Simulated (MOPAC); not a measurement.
# PM7 (COSMO ε = 1.5, solvent radius 1.3 angstrom, surface segments 252) run of C3H3NO (SMILES CO[C]C#N)

Aim: the adiabatic ionisation energy of C3H3NO at PM7 (COSMO ε = 1.5, solvent radius 1.3 angstrom, surface segments 252), from 2 runs. 

The results are computed with MOPAC 23.2.5.

3 further runs of the same task are left out: 1 that didn't finish, 2 set aside as unsound or not needed.

### 1 The system as given

C3H3NO: 8 atoms, total charge 0, spin state triplet. SMILES: `CO[C]C#N`. The coordinates come from a GFN2-xTB relaxation. This is one conformer, not always the lowest. The run starts from this shape.

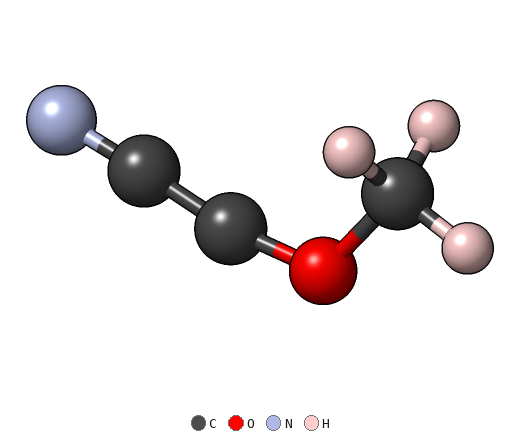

The structure, seen from a chosen angle (carbon dark grey, oxygen red, nitrogen light blue, hydrogen pink).

### 2 A structure relaxation at PM7 (COSMO ε = 1.5, solvent radius 1.3 angstrom, surface segments 252)

Input file mol.xyz:

```xyz
8
optimise of C3H3NO
C     -0.202580    -0.395740     1.220410
O     -0.180110     0.824990     0.477280
C      0.071000     0.779110    -0.783750
C      0.347500     0.528560    -2.004490
N      0.598220     0.337280    -3.158810
H     -0.405910    -0.113050     2.251160
H      0.761600    -0.905180     1.150780
H     -0.989720    -1.055960     0.847420
```

Input file input.mop:

```
PM7 NSPA=252 BFGS UHF EPS=1.5 RSOLV=1.3 TRIPLET CYCLES=200 GNORM=1 CHARGE=0 AUX(PRECISION=6) THREADS=1
optimise of C3H3NO

C  -0.20258 1 -0.39574 1  1.22041 1
O  -0.18011 1  0.82499 1  0.47728 1
C   0.07100 1  0.77911 1 -0.78375 1
C   0.34750 1  0.52856 1 -2.00449 1
N   0.59822 1  0.33728 1 -3.15881 1
H  -0.40591 1 -0.11305 1  2.25116 1
H   0.76160 1 -0.90518 1  1.15078 1
H  -0.98972 1 -1.05596 1  0.84742 1
```

The run is started by

```
$ obabel mol.xyz -omop -xk "PM7 NSPA=252 BFGS UHF EPS=1.5 RSOLV=1.3 TRIPLET CYCLES=200 GNORM=1 CHARGE=0 AUX(PRECISION=6) THREADS=1" -O input.mop
$ mopac input.mop
```

input.out:

```text
MOPAC v23.2.5
PM7 CALCULATION RESULTS

 *  PM7        - The PM7 Hamiltonian to be used
 *  TRIPLET    - SPIN STATE DEFINED AS A TRIPLET
 *  UHF        - UNRESTRICTED HARTREE-FOCK CALCULATION
 *
 *
 *
 *                 CHARGE ON SYSTEM = 0
 *
 *
 *
 *  EPS=1.5    - USE COSMO IMPLICIT SOLVATION MODEL
 *  RSOLV=  1.300
 *  NSPA=  252
 *  BFGS       - USE THE BFGS GEOMETRY OPTIMIZER
 *  THREADS=1  - MULTI-THREADING NOT USED
 *  CYCLES=    - DO A MAXIMUM OF 200 STEPS
 *  GNORM      - EXIT WHEN GRADIENT NORM DROPS BELOW 1.000
 *  AUX        - OUTPUT AUXILIARY INFORMATION
PM7 NSPA=252 BFGS UHF EPS=1.5 RSOLV=1.3 TRIPLET CYCLES=200 GNORM=1 CHARGE=0 AUX(PRECISION=6) THREADS=1
 optimise of C3H3NO

   ATOM   CHEMICAL          X               Y               Z
  NUMBER   SYMBOL      (ANGSTROMS)     (ANGSTROMS)     (ANGSTROMS)

     1       C         -0.20258000  *  -0.39574000  *   1.22041000  *
     2       O         -0.18011000  *   0.82499000  *   0.47728000  *
     3       C          0.07100000  *   0.77911000  *  -0.78375000  *
     4       C          0.34750000  *   0.52856000  *  -2.00449000  *
     5       N          0.59822000  *   0.33728000  *  -3.15881000  *
     6       H         -0.40591000  *  -0.11305000  *   2.25116000  *
     7       H          0.76160000  *  -0.90518000  *   1.15078000  *
     8       H         -0.98972000  *  -1.05596000  *   0.84742000  *

          CARTESIAN COORDINATES

    NO.       ATOM           X           Y           Z

     1         C         -0.2026     -0.3957      1.2204
     2         O         -0.1801      0.8250      0.4773
     3         C          0.0710      0.7791     -0.7838
     4         C          0.3475      0.5286     -2.0045
     5         N          0.5982      0.3373     -3.1588
     6         H         -0.4059     -0.1130      2.2512
     7         H          0.7616     -0.9052      1.1508
     8         H         -0.9897     -1.0560      0.8474

           Empirical Formula: C3 H3 N O  =     8 atoms

      MOLECULAR POINT GROUP   :   Cs

 TRIPLET STATE CALCULATION

          UHF CALCULATION, NO. OF ALPHA ELECTRONS =   14
                           NO. OF BETA  ELECTRONS =   12

          Geometry optimization using BFGS
 CYCLE:     1 TIME:   0.066 TIME LEFT:  2.00D  GRAD.:   118.267 HEAT:  58.27913
 CYCLE:     2 TIME:   0.039 TIME LEFT:  2.00D  GRAD.:    51.898 HEAT:  56.54304
 CYCLE:     3 TIME:   0.043 TIME LEFT:  2.00D  GRAD.:    16.818 HEAT:  55.85291
 CYCLE:     4 TIME:   0.059 TIME LEFT:  2.00D  GRAD.:    14.288 HEAT:  55.76157
 CYCLE:     5 TIME:   0.035 TIME LEFT:  2.00D  GRAD.:    13.182 HEAT:  55.70240
 CYCLE:     6 TIME:   0.035 TIME LEFT:  2.00D  GRAD.:    13.347 HEAT:  55.67427
 CYCLE:     7 TIME:   0.035 TIME LEFT:  2.00D  GRAD.:     5.752 HEAT:  55.65262
 CYCLE:     8 TIME:   0.031 TIME LEFT:  2.00D  GRAD.:     3.424 HEAT:  55.63929
 CYCLE:     9 TIME:   0.035 TIME LEFT:  2.00D  GRAD.:     2.961 HEAT:  55.62694
 CYCLE:    10 TIME:   0.055 TIME LEFT:  2.00D  GRAD.:     6.407 HEAT:  55.60931
 CYCLE:    11 TIME:   0.035 TIME LEFT:  2.00D  GRAD.:     6.570 HEAT:  55.59025
 CYCLE:    12 TIME:   0.039 TIME LEFT:  2.00D  GRAD.:     6.713 HEAT:  55.56066
 CYCLE:    13 TIME:   0.059 TIME LEFT:  2.00D  GRAD.:    10.520 HEAT:  55.49172
 CYCLE:    14 TIME:   0.039 TIME LEFT:  2.00D  GRAD.:    17.124 HEAT:  55.47414
 CYCLE:    15 TIME:   0.043 TIME LEFT:  2.00D  GRAD.:    10.144 HEAT:  55.42939
 CYCLE:    16 TIME:   0.070 TIME LEFT:  2.00D  GRAD.:    12.938 HEAT:  55.34296
 CYCLE:    17 TIME:   0.102 TIME LEFT:  2.00D  GRAD.:    11.770 HEAT:  55.21169
 CYCLE:    18 TIME:   0.059 TIME LEFT:  2.00D  GRAD.:     9.798 HEAT:  55.17348
 CYCLE:    19 TIME:   0.035 TIME LEFT:  2.00D  GRAD.:    10.116 HEAT:  55.13343
 CYCLE:    20 TIME:   0.035 TIME LEFT:  2.00D  GRAD.:     9.119 HEAT:  55.09551
 CYCLE:    21 TIME:   0.039 TIME LEFT:  2.00D  GRAD.:     5.729 HEAT:  55.07259
 CYCLE:    22 TIME:   0.035 TIME LEFT:  2.00D  GRAD.:     3.298 HEAT:  55.06061
 CYCLE:    23 TIME:   0.035 TIME LEFT:  2.00D  GRAD.:     4.600 HEAT:  55.05907
 CYCLE:    24 TIME:   0.055 TIME LEFT:  2.00D  GRAD.:     3.345 HEAT:  55.04461
 CYCLE:    25 TIME:   0.035 TIME LEFT:  2.00D  GRAD.:     2.407 HEAT:  55.03772
 CYCLE:    26 TIME:   0.035 TIME LEFT:  2.00D  GRAD.:     1.703 HEAT:  55.03201
 CYCLE:    27 TIME:   0.035 TIME LEFT:  2.00D  GRAD.:     1.583 HEAT:  55.02741
 CYCLE:    28 TIME:   0.039 TIME LEFT:  2.00D  GRAD.:     2.025 HEAT:  55.02154
 CYCLE:    29 TIME:   0.078 TIME LEFT:  2.00D  GRAD.:     8.245 HEAT:  55.00629
 CYCLE:    30 TIME:   0.039 TIME LEFT:  2.00D  GRAD.:     4.908 HEAT:  54.99381
 CYCLE:    31 TIME:   0.074 TIME LEFT:  2.00D  GRAD.:     3.572 HEAT:  54.96932
 CYCLE:    32 TIME:   0.035 TIME LEFT:  2.00D  GRAD.:     3.881 HEAT:  54.96139
 CYCLE:    33 TIME:   0.035 TIME LEFT:  2.00D  GRAD.:     3.825 HEAT:  54.94827
 CYCLE:    34 TIME:   0.074 TIME LEFT:  2.00D  GRAD.:     5.958 HEAT:  54.90721
 CYCLE:    35 TIME:   0.035 TIME LEFT:  2.00D  GRAD.:     4.325 HEAT:  54.89496
 CYCLE:    36 TIME:   0.035 TIME LEFT:  2.00D  GRAD.:     3.813 HEAT:  54.88781
 CYCLE:    37 TIME:   0.039 TIME LEFT:  2.00D  GRAD.:     2.206 HEAT:  54.87952
 CYCLE:    38 TIME:   0.039 TIME LEFT:  2.00D  GRAD.:     1.855 HEAT:  54.87646
 CYCLE:    39 TIME:   0.035 TIME LEFT:  2.00D  GRAD.:     1.802 HEAT:  54.87497
 CYCLE:    40 TIME:   0.035 TIME LEFT:  2.00D  GRAD.:     1.638 HEAT:  54.87344
 TEST ON GRADIENT SATISFIED
PETERS TEST SATISFIED

 -------------------------------------------------------------------------------
 PM7 NSPA=252 BFGS UHF EPS=1.5 RSOLV=1.3 TRIPLET CYCLES=200 GNORM=1 CHARGE=0 AUX(PRECISION=6) THREADS=1
 optimise of C3H3NO

     PETERS TEST WAS SATISFIED IN BFGS OPTIMIZATION
     SCF FIELD WAS ACHIEVED

                              PM7 CALCULATION

          FINAL HEAT OF FORMATION =         54.87246 KCAL/MOL =     229.58639 KJ/MOL
          VAN DER WAALS AREA      =        110.72 SQUARE ANGSTROMS

          DIELECTRIC ENERGY       =         -0.06373 EV
          COSMO AREA              =        110.72 SQUARE ANGSTROMS
          COSMO VOLUME            =         91.80 CUBIC ANGSTROMS

          GRADIENT NORM           =          0.92035          =       0.32539 PER ATOM
          IONIZATION POTENTIAL    =          9.698561 EV
          ALPHA SOMO LUMO (EV)    =         -9.699  0.247
          BETA  SOMO LUMO (EV)    =        -12.311 -1.157
          NO. OF ALPHA ELECTRONS  =         14
          NO. OF BETA  ELECTRONS  =         12
          MOLECULAR WEIGHT        =         69.0628         POINT GROUP:  C1

          MOLECULAR DIMENSIONS (Angstroms)

            Atom       Atom       Distance
            H     6    N     5     5.53398
            O     2    H     7     1.95352
            O     2    H     8     1.59199

          SCF CALCULATIONS        =         61

          WALL-CLOCK TIME         =      1.902 SECONDS
          COMPUTATION TIME        =      1.879 SECONDS

   ATOM   CHEMICAL          X               Y               Z
  NUMBER   SYMBOL      (ANGSTROMS)     (ANGSTROMS)     (ANGSTROMS)

     1       C         -0.15606703  *  -0.42113669  *   1.27198227  *
     2       O          0.02987086  *   0.77594235  *   0.46588180  *
     3       C         -0.12013488  *   0.59422910  *  -0.78079611  *
     4       C          0.37202825  *   0.52182638  *  -2.02401633  *
     5       N          0.70609155  *   0.46405340  *  -3.15001004  *
     6       H         -0.24156300  *  -0.00144317  *   2.28231393  *
     7       H          0.72745148  *  -1.05733091  *   1.17289279  *
     8       H         -1.06960458  *  -0.95109945  *   0.98908746  *

                             CARTESIAN COORDINATES

   1    C       -0.156067031    -0.421136694     1.271982267
   2    O        0.029870864     0.775942346     0.465881803
   3    C       -0.120134880     0.594229099    -0.780796109
   4    C        0.372028253     0.521826380    -2.024016334
   5    N        0.706091554     0.464053397    -3.150010042
   6    H       -0.241563003    -0.001443167     2.282313930
   7    H        0.727451477    -1.057330913     1.172892786
   8    H       -1.069604577    -0.951099451     0.989087456

           Empirical Formula: C3 H3 N O  =     8 atoms

      MOLECULAR POINT GROUP   :   C1

          ALPHA EIGENVALUES
 -35.36174 -32.75285 -26.09190 -24.91359 -19.46316 -17.16731 -16.97826 -15.02589
 -14.62437 -14.48629 -13.99528 -13.11921  -9.96577  -9.69856   0.24745   0.87751
   1.41669   3.18202   4.08938   4.67097   4.74093   5.21342   5.29016

           BETA EIGENVALUES
 -34.31494 -32.08404 -25.82272 -24.36450 -19.06117 -16.49936 -16.45961 -14.27298
 -14.14571 -13.62548 -13.45893 -12.31145  -1.15741  -0.64313   0.90734   1.96107
   2.30167   3.59681   4.50225   4.71402   4.94444   5.34873   5.54122

              NET ATOMIC CHARGES AND DIPOLE CONTRIBUTIONS

  ATOM NO.   TYPE          CHARGE      No. of ELECS.   s-Pop       p-Pop
    1          C          -0.222533        4.2225     1.10244     3.12009
    2          O          -0.126801        6.1268     1.84943     4.27737
    3          C          -0.009717        4.0097     1.14427     2.86545
    4          C           0.108651        3.8913     1.07486     2.81649
    5          N          -0.224484        5.2245     1.83821     3.38628
    6          H           0.166301        0.8337     0.83370
    7          H           0.151969        0.8480     0.84803
    8          H           0.156615        0.8434     0.84339
 DIPOLE           X         Y         Z       TOTAL
 POINT-CHG.    -0.880    -1.767     4.157     4.601
 HYBRID         0.247     0.152     0.652     0.714
 SUM           -0.633    -1.615     4.809     5.112

          ATOMIC ORBITAL ELECTRON POPULATIONS

     Atom    s        px        py        pz
    1  C   1.10244   1.16347   0.93891   1.01771
    2  O   1.84943   1.76427   1.31345   1.19965
    3  C   1.14427   1.02523   1.00401   0.83620
    4  C   1.07486   0.93341   0.95898   0.92409
    5  N   1.83821   1.10386   1.08974   1.19267
    6  H   0.83370
    7  H   0.84803
    8  H   0.84339

                    (SZ)    =    1.000000
                    (S**2)  =    2.078986

          ATOMIC ORBITAL SPIN POPULATIONS

    Atom   Total    s     px     py     pz
         Atomic
    1  C  0.1001  0.012  0.001  0.046  0.041
    2  O  0.1818  0.019  0.200 -0.020 -0.017
    3  C  1.4685  0.117  0.576  0.745  0.030
    4  C -0.3936 -0.013 -0.168 -0.192 -0.020
    5  N  0.6453  0.008  0.240  0.339  0.059
    6  H -0.0024 -0.002
    7  H  0.0007  0.001
    8  H -0.0003 -0.000

 *                    *
 * JOB ENDED NORMALLY *
 *                    *

 TOTAL JOB TIME:             1.90 SECONDS

 == MOPAC DONE ==
```

It took 2.2 s on 1 thread of Arm Neoverse N1, shared host.

Steps, from the record of the run:

| step | energy from the first frame kept (eV) | largest force (eV/Å) |
| --- | --- | --- |
| 0 | 0.0000 | 3.3288 |
| 2 | -0.1052 | 0.3822 |
| 4 | -0.1117 | 0.4195 |
| 6 | -0.1139 | 0.1740 |
| 8 | -0.1150 | 0.0824 |
| 10 | -0.1166 | 0.1809 |
| 12 | -0.1209 | 0.2806 |
| 14 | -0.1236 | 0.3114 |
| 16 | -0.1330 | 0.3275 |
| 18 | -0.1364 | 0.3684 |
| 20 | -0.1390 | 0.1512 |
| 22 | -0.1396 | 0.1411 |
| 24 | -0.1406 | 0.0633 |
| 26 | -0.1410 | 0.0449 |
| 28 | -0.1419 | 0.2476 |
| 30 | -0.1435 | 0.0940 |
| 32 | -0.1444 | 0.1012 |
| 34 | -0.1468 | 0.1328 |
| 36 | -0.1474 | 0.0624 |
| 38 | -0.1476 | 0.0649 |
| 39 | -0.1477 | 0.0583 |

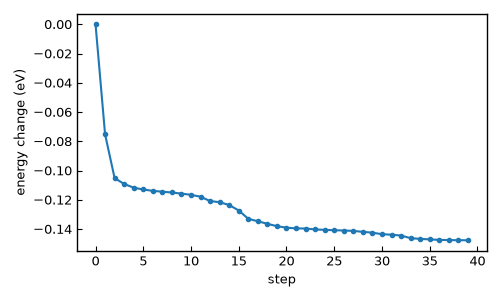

Energy along the run.

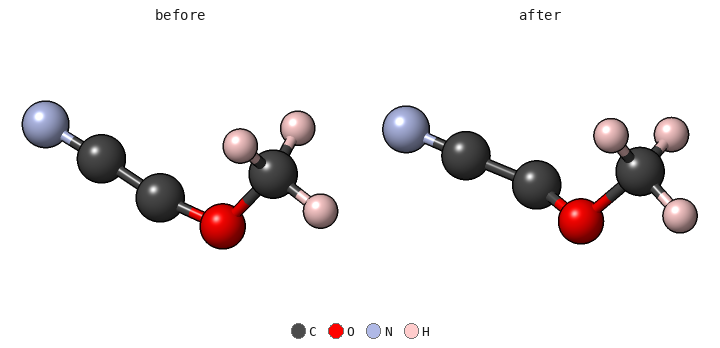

Before and after, at one scale.

After the run. Bond lengths: C1–O2 1.455 Å, O2–C3 1.269 Å, C3–C4 1.339 Å, C4–N5 1.176 Å, C1–H6 1.097 Å, C1–H7 1.093 Å, C1–H8 1.093 Å. Angles: C1–O2–C3 114.3°, O2–C3–C4 151.2°, C3–C4–N5 174.9°, O2–C1–H6 101.9°, O2–C1–H7 109.0°, O2–C1–H8 111.2°, H6–C1–H7 111.7°, H6–C1–H8 111.0°, H7–C1–H8 111.7°.

(Part 1 of 2 ends here.)
